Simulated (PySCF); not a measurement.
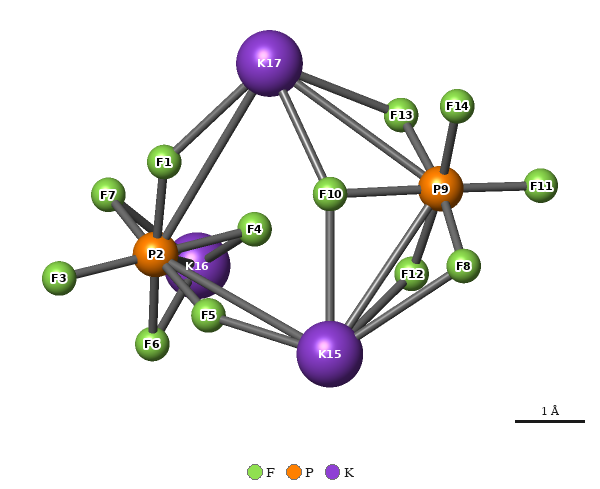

The structure (ball-and-stick view, seen at a tilt; atoms are numbered from 1 in the order of the input). Sticks mark near contacts. Bond lengths as drawn: F–K 2.17 to 2.40 Å, F–P 1.56 to 1.71 Å and K–P 2.94 to 3.69 Å.

**Run report: K3P2F12 (charge +1), NMR shielding calculation**

The run: NMR shielding calculation of K3P2F12, charge +1. Method and program: GIAO PBE0/pcSseg-1 NMR shielding, non-relativistic, gas phase (PySCF 2.14.0).

The geometry comes from this level: GFN2-xTB. Figures and captions count atoms from 1; the log counts them from 0 in places.

### The input
```
{"job": {"kind": "nmr", "xc": "PBE0", "basis": "pcSseg-1", "pop": false}, "charge": 1, "multiplicity": 1}
F      0.213820    -1.705447     1.289126
P      1.175216    -0.452489     0.916643
F      1.144716     0.079642     2.394292
F      1.286031    -1.015839    -0.634892
F     -0.090691     0.469863     0.507723
F      2.200778     0.741224     0.435406
F      2.506861    -1.374554     1.207189
F     -3.091439    -0.398957    -2.211976
P     -1.995841    -1.598239    -2.179570
F     -1.919741    -1.318509    -0.492635
F     -2.011972    -1.826683    -3.726224
F     -0.839277    -0.432748    -2.302606
F     -0.821669    -2.718047    -1.924336
F     -3.109257    -2.701814    -1.881340
K     -1.770209     0.986762    -0.771764
K      3.617168    -0.633893    -0.713122
K     -0.994414    -3.200508     0.265753
```

The first line tells a small driver script what to run in PySCF; the rest is the geometry in Å.

Hardware: 2 CPU threads, shared host.

Command:
```bash
OMP_NUM_THREADS=2 python <driver script> task.json out
```

### Output
```
start: PBE on a coarse grid of 22445 points
cycle   1  E = -3677.9881057106  dE =  3.015e+00  |g| = 1.791e+00  |ddm| = 4.089e+00
cycle   2  E = -3677.0368526412  dE =  9.513e-01  |g| = 3.150e+00  |ddm| = 2.909e+00
cycle   3  E = -3678.4584098667  dE = -1.422e+00  |g| = 6.391e-02  |ddm| = 1.903e+00
cycle   4  E = -3678.4584152760  dE = -5.409e-06  |g| = 6.726e-02  |ddm| = 7.954e-02
cycle   5  E = -3678.4590529323  dE = -6.377e-04  |g| = 1.827e-02  |ddm| = 3.938e-02
cycle   6  E = -3678.4591065520  dE = -5.362e-05  |g| = 4.930e-03  |ddm| = 1.318e-02
final grid: 184958 points
cycle   7  E = -3678.7761546487  dE = -1.572e-02  |g| = 8.422e-02  |ddm| = 2.903e-01
cycle   8  E = -3678.7756870455  dE =  4.676e-04  |g| = 1.057e-01  |ddm| = 1.220e-01
cycle   9  E = -3678.7773105820  dE = -1.624e-03  |g| = 5.754e-03  |ddm| = 6.317e-02
cycle  10  E = -3678.7773161222  dE = -5.540e-06  |g| = 2.012e-03  |ddm| = 5.426e-03
cycle  11  E = -3678.7773165453  dE = -4.231e-07  |g| = 7.270e-04  |ddm| = 1.383e-03
cycle  12  E = -3678.7773159853  dE =  5.600e-07  |g| = 1.636e-04  |ddm| = 3.989e-04
cycle  13  E = -3678.7773162116  dE = -2.264e-07  |g| = 3.080e-05  |ddm| = 9.195e-05
converged SCF energy = -3678.7773162116

GIAO shielding tensors (ppm)
atom      isotropic    diamagn.    paramagn.     s11        s22        s33       span
  0 F      230.535     475.629    -245.093    154.280    173.223    364.103    209.823
  1 P      445.332     947.563    -502.231    436.917    439.501    459.577     22.659
  2 F      251.455     466.724    -215.270    186.293    190.097    377.974    191.681
  3 F      226.666     473.329    -246.663    160.112    174.973    344.914    184.802
  4 F      232.889     479.584    -246.695    153.868    164.404    380.395    226.527
  5 F      231.405     472.748    -241.343    169.849    188.698    335.668    165.819
  6 F      234.557     469.770    -235.214    172.699    185.181    345.790    173.091
  7 F      238.875     473.835    -234.959    176.603    188.550    351.473    174.870
  8 P      440.350     949.461    -509.111    430.084    443.629    447.337     17.254
  9 F      210.115     483.543    -273.428    153.989    177.241    299.114    145.125
 10 F      257.058     461.706    -204.648    193.504    200.667    377.004    183.500
 11 F      225.606     480.574    -254.968    165.997    175.028    335.793    169.796
 12 F      226.736     476.726    -249.990    172.835    183.535    323.837    151.002
 13 F      247.589     466.396    -218.807    178.192    179.780    384.796    206.604
 14 K     1211.657    1329.979    -118.322   1177.235   1225.245   1232.491     55.256
 15 K     1245.543    1326.709     -81.166   1222.492   1224.825   1289.312     66.820
 16 K     1211.484    1328.402    -116.918   1173.819   1226.385   1234.248     60.429
```

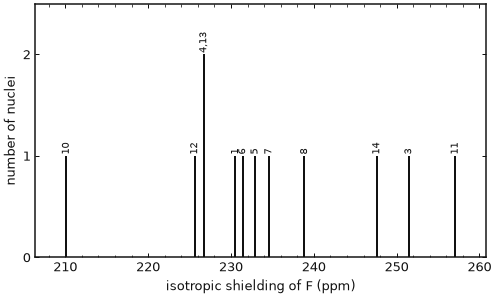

Isotropic shieldings of the fluorine nuclei in this fixed geometry, labelled by atom number; shielding grows to the right, so chemical shift grows to the left. The least shielded is F10 (210.1 ppm), the most shielded F11 (257.1 ppm).

### Summary

- outcome: converged
- total energy: −3678.777316 hartree
- HOMO: −14.23 eV
- LUMO: −3.75 eV
- isotropic shielding, F: 210.1 to 257.1 ppm
- isotropic shielding, P: 440.4 to 445.3 ppm
- isotropic shielding, K: 1211.5 to 1245.5 ppm
- wall time: 36 s (CPU time 69 s)
- peak memory: 1.4 GiB

Hardware used: 2 threads of Arm Neoverse V2. The machine was shared with other jobs.
